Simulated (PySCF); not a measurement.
```xyz
5
charge 0, multiplicity 1
Si    1.4935   -1.3590    0.8943
Cl    1.2685    0.4844    1.7705
H     2.4094   -2.1678    1.7308
H     0.1640   -2.0054    0.8107
H     2.0621   -1.1699   -0.4597
```

Work out the structure from the coordinates.

The molecule is ClH3Si. This geometry has C3v symmetry. Coordination: 1 Si tetrahedral.

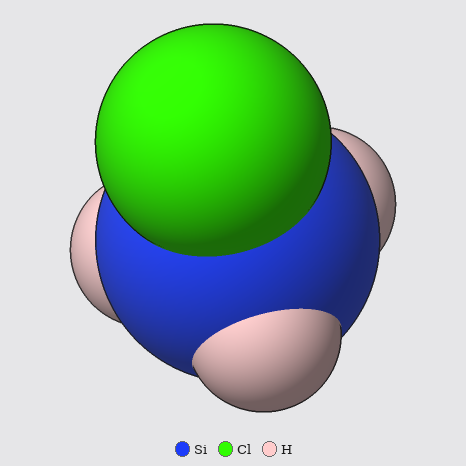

Figure made from data computed with PySCF.

Timing: the PBE0-D4/def2-TZVP vibrational analysis behind this (5 atoms in its input) took 53 s on 4 threads of Intel Xeon at 2.5 GHz. The host was shared with other jobs.
